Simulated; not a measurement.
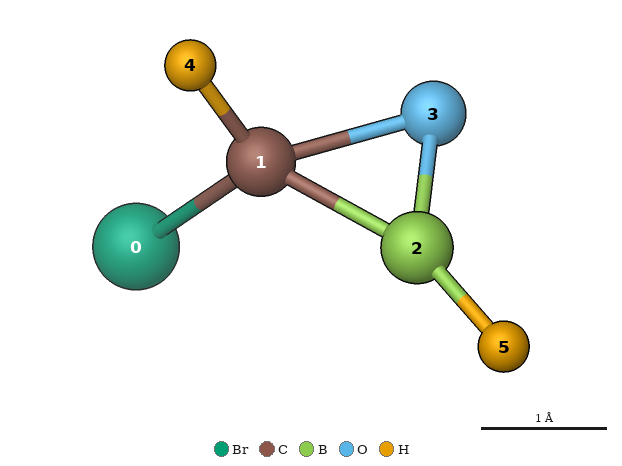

The picture shows the input geometry. Atoms are numbered from 0, in the order of the input.

Input:

```yaml
crystal:
  periodic: [false, false, false]
  atoms:
    - {symbol: Br, position_ang: [1.756025, 0.575166, -1.157926]}
    - {symbol: C, position_ang: [0.331562, -0.381025, -0.305504]}
    - {symbol: B, position_ang: [-0.547613, 0.278878, 0.720001]}
    - {symbol: O, position_ang: [-1.005988, 0.172961, -0.530118]}
    - {symbol: H, position_ang: [0.407556, -1.438058, -0.526326]}
    - {symbol: H, position_ang: [-0.899442, 0.728077, 1.753672]}
basis:
  gaussian: {orbitals: def2-SVP}
hamiltonian: {xc: {name: BLYP}}
md: {timestep: 1 fs, n_steps: 30, ensemble: nve, temperature: 1500, initial_velocities: maxwell_boltzmann, seed: 496}
```

It was started with:

```sh
dft run in.yaml --threads 2 --pin off --events-out ev --progress --plain --max-ram 4352MiB
```

Output (its end):

```
mean field -73826.28094363 eV, -2713.0657834277 hartree, gradient 1.2e-5 eV, S^2 0.000000; 1 other end points of the search recorded, 0 dependent functions left out
the calculation of the forces begins
reference -73826.28124097 eV, -2713.0657943548 hartree; 28, 28 occupied and 56, 56 virtual orbitals, 916 factors
md step    30: t =    30.00 fs  T =   531.8 K  F+E_penalty+E_count = -73826.28094363 eV  E_kin = 0.274968 eV  conserved = -73826.00597571 eV  (29 SCF iters)
Total energy: -73826.28124097 eV, -2713.0657943548 hartree
Atom 0 at     1.751693     0.590697    -1.143706 Å, force    -0.013926    -0.499008    -0.112560 eV/Å
Atom 1 at     0.254642    -0.507857    -0.310819 Å, force     0.090677     1.429817    -0.257085 eV/Å
Atom 2 at    -0.398637     0.392026     0.692389 Å, force    -0.821188    -0.669184    -0.272688 eV/Å
Atom 3 at    -1.055554     0.114831    -0.588975 Å, force     0.943210     0.876956     2.628442 eV/Å
Atom 4 at     0.286993    -1.563829    -0.494973 Å, force     0.390583    -0.943991    -0.274987 eV/Å
Atom 5 at    -0.329895     0.843218     1.888726 Å, force    -0.589355    -0.194590    -1.711121 eV/Å
Dipole moment:    -0.038464    -0.179976     0.294110 e Å
```

Self-consistency was reached.

The run behind this (6 atoms in its input) needed 58 s (wall time) on 2 threads of Arm Neoverse N1. The host was shared with other jobs. The program was a development build.
